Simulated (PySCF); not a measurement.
System: C$_{7}$H$_{12}$BNO (SMILES COC[BH2-][n+]1ccccc1).

```xyz
22

C     2.9893    1.0963   -0.3246
O     1.9004    0.5681    0.3543
C     1.7465   -0.8304    0.2010
B     0.4384   -1.3562    0.9880
N    -0.8175   -0.5644    0.3839
C    -0.9381    0.7483    0.6367
C    -1.9705    1.5001    0.0946
C    -2.9063    0.8755   -0.7265
C    -2.7704   -0.4865   -0.9821
C    -1.7087   -1.1724   -0.4092
H     3.9493    0.6668    0.0284
H     3.0144    2.1837   -0.1534
H     2.9284    0.9158   -1.4182
H     2.6401   -1.3592    0.5944
H     1.7003   -1.0726   -0.8851
H     0.4677   -1.0710    2.1801
H     0.2305   -2.5478    0.7871
H    -0.1622    1.1703    1.2752
H    -2.0354    2.5649    0.3231
H    -3.7328    1.4433   -1.1600
H    -3.4778   -1.0218   -1.6171
H    -1.5402   -2.2389   -0.5659
```

Geometry: PBE0-D3(BJ)/def2-SVP.

These are results of PySCF, PBE0/pcSseg-1, SCF density, gas phase, non-relativistic, not measurements.

What can the converged electron density and electron localisation function tell about the bonding?

Answer. C–N (1.34 Å): the density is about 2.4 e/Å³ at the midpoint; the ELF peaks at about 0.90 between the atoms: localised, covalent bonding.
C–C (1.39 Å): ρ is about 2.1 e/Å³ halfway; the ELF peaks at about 0.95 between the atoms, as expected for localised, covalent bonding.
B–N (1.60 Å): ρ at the midpoint is about 1.2 e/Å³; the ELF peaks at about 0.95 between the atoms (a shared but strongly polarised pair).
C–H (1.09 Å): ρ is about 2.1 e/Å³ halfway; the ELF climbs to about 1 towards the hydrogen, as it does in any bond to H (an ordinary covalent bond to hydrogen).

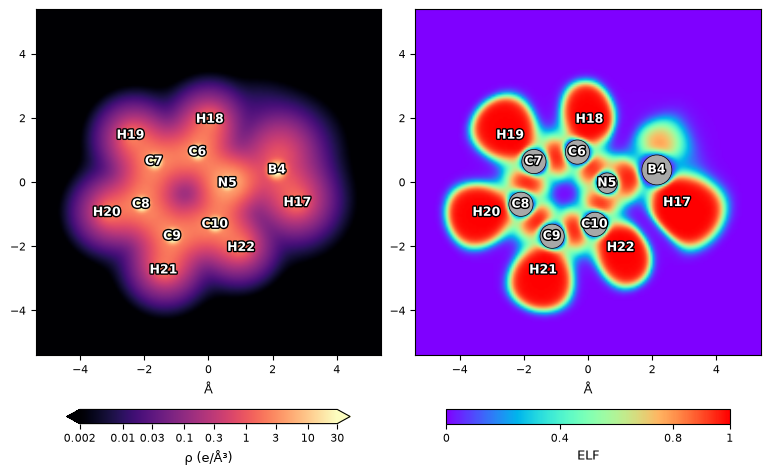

Computed electron density and electron localisation function on the plane of atoms C6, N5 and C10, in this order. Grey discs cover the atomic cores in the ELF map. 

Run time: the PBE0/pcSseg-1 NMR shielding run behind this (22 atoms in its input) took 65 s of wall time on one thread of Arm Neoverse V2, with a peak memory of 1.1 GiB. The host was shared with other jobs, which can slow a run.
